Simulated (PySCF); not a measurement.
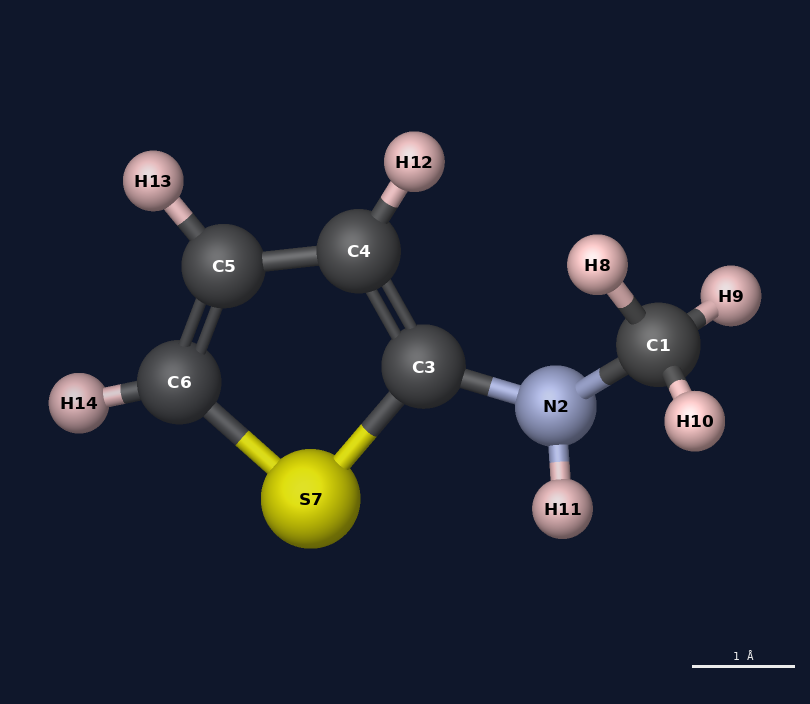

Numbered structure. Geometry: a frame of a GFN2-xTB molecular-dynamics simulation, not a minimum.

Question: What is the geometry at C6?

Answer: C6 has 3 neighbours (C5 at 1.35, S7 at 1.74, H14 at 1.05 Å); the arrangement is trigonal planar.

Question: What is the geometry at C4?

Answer: C4 has 3 neighbours (C3 at 1.34, C5 at 1.36, H12 at 1.09 Å); the arrangement is trigonal planar.

Question: What is the geometry at C3?

Answer: C3 has 3 neighbours (N2 at 1.37, C4 at 1.34, S7 at 1.79 Å); the arrangement is trigonal planar.

Question: How are the neighbours of atom 1 arranged?

Answer: C1 has 4 neighbours (N2 at 1.49, H8 at 1.17, H9 at 1.05, H10 at 1.10 Å); the arrangement is tetrahedral.

Question: What is the dihedral angle C4–C5–C6–S7?

Answer: 13° in size, that is syn (eclipsed).

Cost: the PBE0/pcSseg-1 NMR shielding run behind this (14 atoms in its input) needed 44 s on one thread (processor not recorded).
